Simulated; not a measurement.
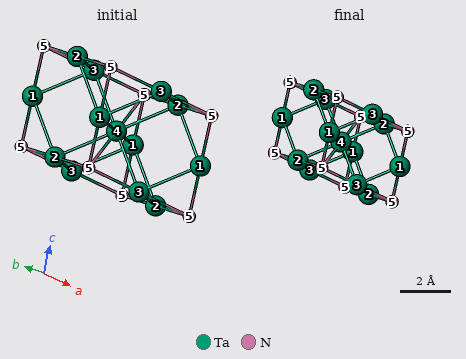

The structure of solid Ta4N (a generated structure, set up in Im-3m) before (left) and after (right) a relaxation, at one scale.

A ball-and-stick model of the cell of the calculation, seen from a free direction.

Level of theory: DFT PBE, scalar-relativistic, plane waves, PAW; settings changed.

The input:
```yaml
crystal:
  lattice:
    - [-2.7453204442, 2.7453204442, 2.7453204442]
    - [2.7453204442, -2.7453204442, 2.7453204442]
    - [2.7453204442, 2.7453204442, -2.7453204442]
  atoms:
    - { symbol: Ta, position: [0.0, 0.0, 0.5] }
    - { symbol: Ta, position: [0.0, 0.5, 0.0] }
    - { symbol: Ta, position: [0.5, 0.0, 0.0] }
    - { symbol: Ta, position: [0.5, 0.5, 0.5] }
    - { symbol: "N", position: [0.0, 0.0, 0.0] }
basis:
  ecutwfc: "50 eV"
kpoints:
  mp_grid: { grid: [10, 10, 10] }
hamiltonian:
  xc: pbe
scf:
  occupations: { method: gaussian, width: 0.1 }
  max_iter: 75
output:
  forces: true
  eigenvalues: true
  stress: true
relax:
  adjacent_minimum: "off"
  f_tol: 0.01
  max_steps: 80
  cell: { stress_tol: 0.05 }
```

Launched with:
```bash
dft run input.yaml --threads 1 --pin off --max-ram 2560MiB --backend cpu --events-out ev --progress --plain --runs-dir out
```

**What changed between the two?**

The relaxation's steps had converged, but the run as a whole did not end as converged. The input was poor on purpose: a cutoff far too low. Over 9 geometry steps the energy falls by 111872 meV per atom. All forces vanish by symmetry, so only the cell relaxes. The pressure goes from −1784.95 to −0.01 GPa. No atom moves by more than 0.005 Å relative to the cell. Cell: a = b = c 4.755 → 3.329 Å (−30.0 %). Volume −65.7 %. Some distances before and after: Ta1–Ta1 4.755 → 3.329 Å, Ta1–Ta2 3.882 → 2.718 Å, Ta1–Ta2 (another image) 2.745 → 1.922 Å, Ta1–N5 2.378 → 1.664 Å. The space group stays Im-3m (No. 229).

Limits of the set-up: the cutoff lies below the recommended one.

The run behind this (5 atoms in its input) lasted 12 s of wall time on one thread of Intel Xeon Platinum 8259CL (Skylake/Cascade Lake), with a peak memory of 0.34 GiB. The host was shared, and the program was a development build.
